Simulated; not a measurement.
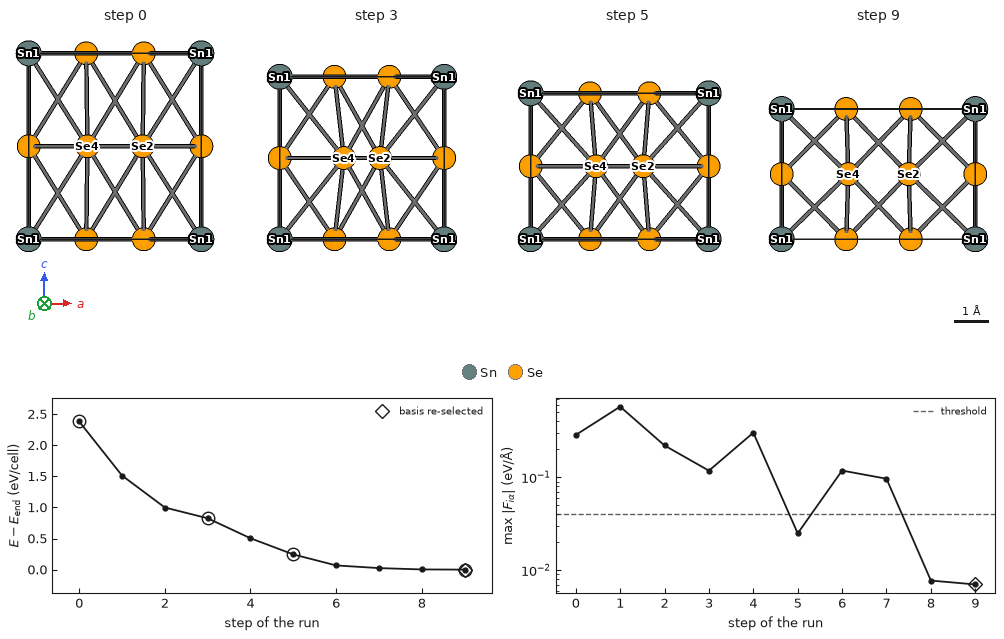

Frames of a relaxation of a crystal of SnSe5 (a generated structure, set up in P-62m) (coarse preliminary run), marked on the history of the run. Style: ball-and-stick. Shown: the cell of the calculation, along the b axis.

Computed with an electronic-structure code, DFT PBE, scalar-relativistic, plane waves, PAW. Set-up: plane-wave cutoff 420 eV; k-point mesh 3 × 3 × 4; occupations gaussian; smearing width 0.1 eV; no spin polarisation; cell and atoms relaxed; force threshold 0.04 eV/Å; at most 70 steps.

### Describe the path.

The energy falls by 2.381 eV per cell of the calculation in 8 accepted moves (9 points after the start). The largest force component goes from 0.29 to 0.007 eV/Å. Pressure: −8.02 GPa at the start and −0.08 GPa at the end. At 1 point the geometry stayed and the basis and grid were re-selected for the new cell (energy shift of 2.9 meV per cell of the calculation at most each time). The largest moves relative to the cell, 0.027 Å, are those of Se atoms. Sn stays in place. The drawn cell changes as follows: a = b 5.880 → 6.593 Å (+12.1 %), c 5.484 → 3.842 Å (−29.9 %); the volume changes by −11.9 %. Among the contacts that change: Se–Se 3.463 → 3.930 Å, Se–Se 3.359 → 2.893 Å, Se–Sn 3.394 → 2.973 Å, Se–Se 3.395 → 3.807 Å. The space group stays P-62m (No. 189). Energy changes below include the shifts from bases selected anew. From step 0 to 3: Se atoms move most (0.28 Å), volume −20.7 %, energy −1.556 eV per cell of the calculation. From step 3 to 5: Se atoms move most (0.14 Å), volume +5.2 %, energy −0.581 eV per cell of the calculation. From step 5 to 9: Se atoms move most (0.15 Å), volume +5.6 %, energy −0.244 eV per cell of the calculation.

Limits of the set-up: without a dispersion correction the spacing of layers or molecules that only dispersion holds together is unreliable.

A run of the PBE cell relaxation behind this (6 atoms in its input) took 69 s (wall time) on one thread of Intel Xeon Platinum 8488C (Sapphire Rapids), with a peak memory of 0.48 GiB. The command was `dft run input.yaml --threads 1 --pin off --max-ram 2560MiB --backend cpu --events-out ev --progress --plain --runs-dir out`. The host was shared, and the program was a development build.
